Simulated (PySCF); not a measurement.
# C4H9BN2: what the fields show

```xyz
16

C     2.0561   -0.9351   -0.9597
C     1.6949    0.3003   -0.5929
B     0.2611    0.7952   -0.1009
C     0.2782    1.4148    1.3575
N     0.2444    1.8345    2.4394
N    -0.7292   -0.4801   -0.0168
C    -2.1059   -0.1972    0.4124
H     1.3670   -1.7923   -0.9451
H     3.0691   -1.1778   -1.2982
H     2.4740    1.0733   -0.6410
H    -0.2661    1.5772   -0.8841
H    -0.2950   -1.1663    0.6068
H    -0.7224   -0.9076   -0.9458
H    -2.5484    0.5276   -0.2817
H    -2.7122   -1.1133    0.4338
H    -2.0748    0.2555    1.4114
```

Geometry: PBE0-D3(BJ)/def2-SVP.

Method: PBE0/pcSseg-1, SCF density, gas phase, non-relativistic (PySCF 2.14.0).

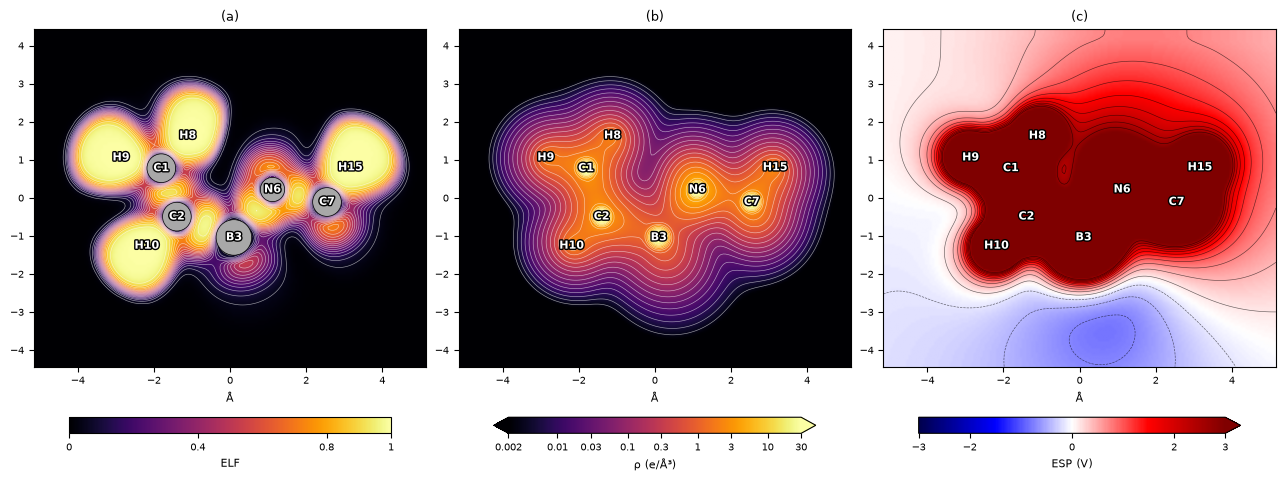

Figure 1. (a) electron localisation function; (b) total electron density; (c) electrostatic potential on the plane of atoms B3, N6 and C7. Grey discs cover the atomic cores in the ELF map.

What does the map show?

Answer.
- The plane passes through C, B, N and H nuclei.
- C–C (1.34 Å): the density is about 2.2 e/Å³ at the midpoint; the ELF peaks at about 0.95 between the atoms (a multiple bond).
- C–B (1.59 Å): ρ at the midpoint is about 1.3 e/Å³; the ELF peaks at about 1 between the atoms: a covalent bond.
- B–N (1.62 Å): ρ is about 1.2 e/Å³ halfway; the ELF peaks at about 0.95 between the atoms (a shared but strongly polarised pair).
- C–H (1.10 Å): the density is about 2 e/Å³ at the midpoint; the ELF climbs to about 1 towards the hydrogen, as it does in any bond to H; a covalent bond by its length.
- In this plane, outside the dense part of the molecule, the potential is most negative (−0.8 V) near C4, which lies off the plane.

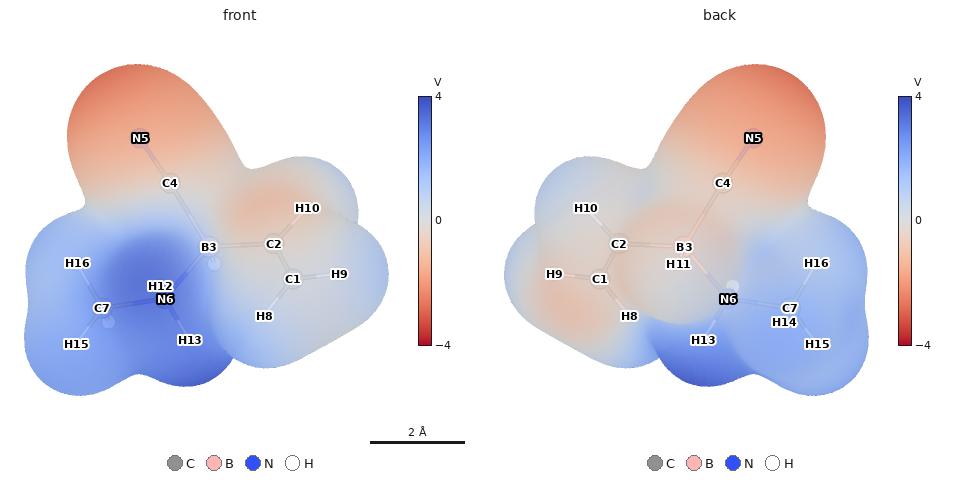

Figure 2. The molecular electrostatic potential painted on the density surface at 0.004 e/bohr³, seen from the front and from behind; the colour scale runs from red (negative) to blue (positive).

Describe the electrostatic potential map.

Answer. The most negative region (about −2.5 V) lies over N5, the most positive (about +3.5 V) over H13. N5 is a likely acceptor of a hydrogen bond.

Timing: the PBE0/pcSseg-1 NMR shielding run behind this (16 atoms in its input) took 24 s of wall time on one thread of Arm Neoverse V2, with a peak memory of 0.72 GiB. The host was shared with other jobs, which can slow a run.
